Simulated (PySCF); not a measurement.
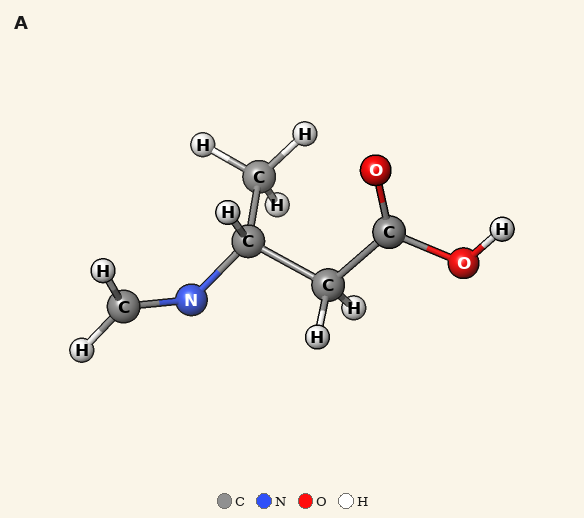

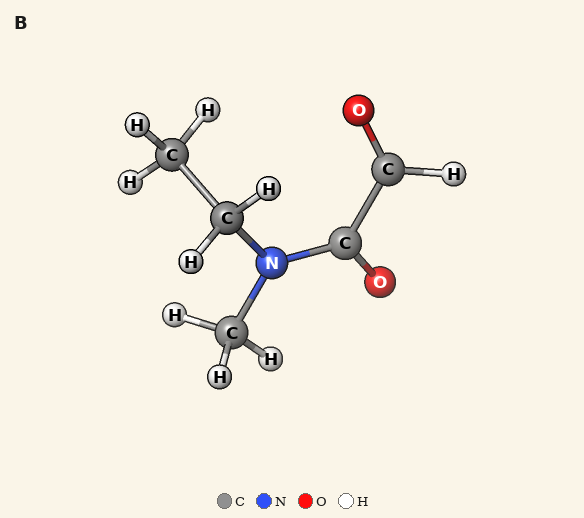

2 stationary structures of one formula. Geometries: GFN2-xTB. Electronic energies: PBE0/pcSseg-1 (PySCF 2.14.0), without zero-point energy. No frequency run is at hand to confirm each as a minimum. Each is one conformer, not always the lowest.

### How are they related?

They are constitutional isomers of C5H9NO2: A `C=N[C@H](C)CC(=O)O`, B `CCN(C)C(=O)C=O`.

### Which is lowest in energy, and by how much?

A is lowest; B lies 2.9 kcal/mol above it.

Run times: of two timed runs behind this (PBE0/pcSseg-1 NMR shielding), the shorter took 24 s of wall time and the longer 26 s, on one thread of Arm Neoverse V1 or Arm Neoverse V2. Shared hosts.
